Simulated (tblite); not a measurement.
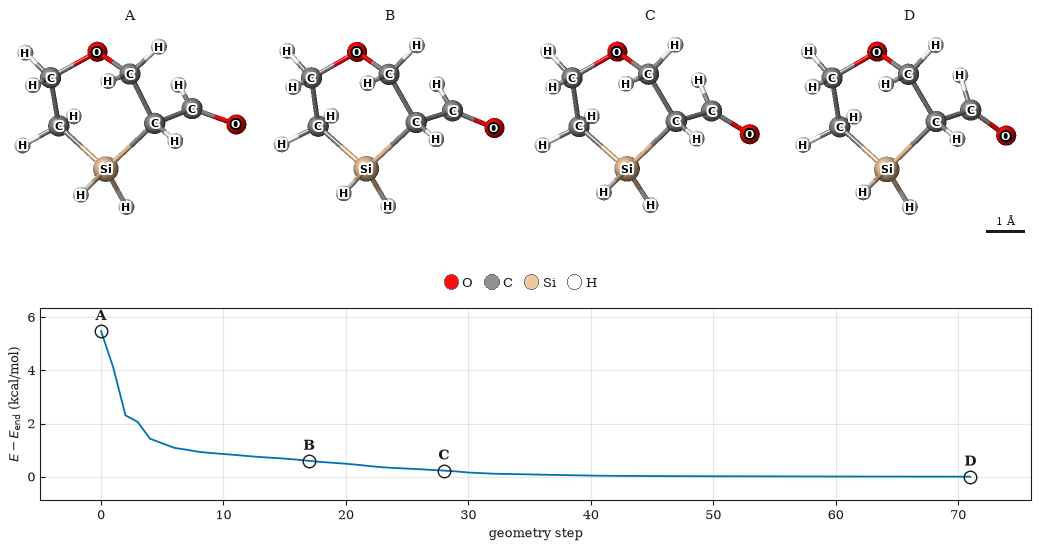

Frames of a relaxation of C$_{5}$H$_{10}$O$_{2}$Si, marked on the history of the run. Style: ball-and-stick. Shown from a free direction.

The calculation used GFN2-xTB geometry optimisation, gas phase in tblite 0.8.0. 

Question: Describe the path.

Answer: The atom that moves furthest after the best rigid fit is an O atom (0.54 Å). By element the largest moves are O 0.54 Å, H 0.35 Å, C 0.07 Å, Si 0.03 Å. Some distances before and after: C–Si 1.877 → 1.928 Å, C–O 1.243 → 1.204 Å, H–Si 1.490 → 1.458 Å, C–C 1.508 → 1.481 Å. Among the angles between lasting bonds that change: C–C–C 107.2° → 112.1°, C–C–Si 112.4° → 107.6°, C–C–H 117.7° → 113.5°. Among other motions, torsion angles change about C–C by about 25°. After 71 geometry steps the energy has fallen by 5.48 kcal/mol. From step 0 to 17: an O atom moves most (0.15 Å), energy −4.88 kcal/mol. From step 17 to 28: an O atom moves most (0.24 Å), energy −0.37 kcal/mol. From step 28 to 71: O and H atoms move most (0.16 Å), energy −0.23 kcal/mol.

```json
{"step": "0", "E − E(0), kcal/mol": "0.00"}
{"step": "1", "E − E(0), kcal/mol": "-1.37"}
{"step": "2", "E − E(0), kcal/mol": "-3.17"}
{"step": "3", "E − E(0), kcal/mol": "-3.42"}
{"step": "4", "E − E(0), kcal/mol": "-4.05"}
{"step": "5", "E − E(0), kcal/mol": "-4.22"}
{"step": "6", "E − E(0), kcal/mol": "-4.40"}
{"step": "7", "E − E(0), kcal/mol": "-4.46"}
{"step": "8", "E − E(0), kcal/mol": "-4.54"}
{"step": "9", "E − E(0), kcal/mol": "-4.59"}
{"step": "10", "E − E(0), kcal/mol": "-4.63"}
{"step": "13", "E − E(0), kcal/mol": "-4.74"}
{"step": "16", "E − E(0), kcal/mol": "-4.84"}
{"step": "20", "E − E(0), kcal/mol": "-4.99"}
{"step": "23", "E − E(0), kcal/mol": "-5.12"}
{"step": "26", "E − E(0), kcal/mol": "-5.20"}
{"step": "29", "E − E(0), kcal/mol": "-5.28"}
{"step": "32", "E − E(0), kcal/mol": "-5.37"}
{"step": "36", "E − E(0), kcal/mol": "-5.40"}
{"step": "39", "E − E(0), kcal/mol": "-5.43"}
{"step": "42", "E − E(0), kcal/mol": "-5.45"}
{"step": "45", "E − E(0), kcal/mol": "-5.45"}
{"step": "49", "E − E(0), kcal/mol": "-5.46"}
{"step": "52", "E − E(0), kcal/mol": "-5.46"}
{"step": "55", "E − E(0), kcal/mol": "-5.47"}
{"step": "58", "E − E(0), kcal/mol": "-5.47"}
{"step": "61", "E − E(0), kcal/mol": "-5.47"}
{"step": "65", "E − E(0), kcal/mol": "-5.47"}
{"step": "68", "E − E(0), kcal/mol": "-5.48"}
{"step": "71", "E − E(0), kcal/mol": "-5.48"}
```

The GFN2-xTB geometry optimisation behind this (18 atoms in its input) took 0.85 s on one thread of Arm Neoverse N1, with a peak memory of 0.18 GiB. The host was shared, so the time is rough.
